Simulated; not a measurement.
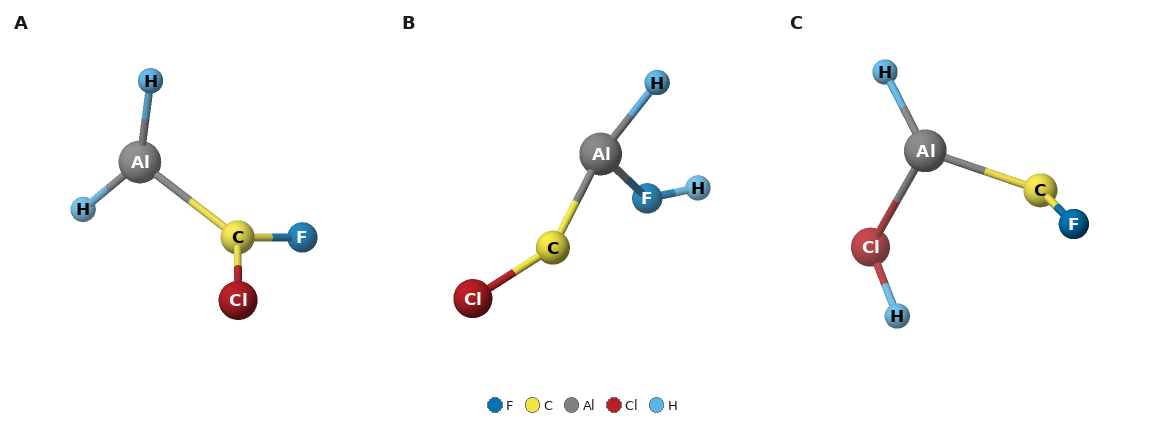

3 stationary structures of one formula. Charge +1, singlet. Geometries: PBE0-D4/def2-TZVP. Electronic energies: PBE0-D4/def2-TZVP, without zero-point energy. No frequency run is at hand to confirm each as a minimum.

**Rank them by energy, lowest first.**

A is lowest (Cs); B lies 117.4 kJ/mol above it (C1), C lies 174.1 kJ/mol above it (C1).

Cost: 3 timed runs behind this (inputs of 6 atoms) took 22 to 55 s of wall time each, on 2 threads of Intel Xeon Platinum 8488C. The hosts were shared, and the program was a development build.
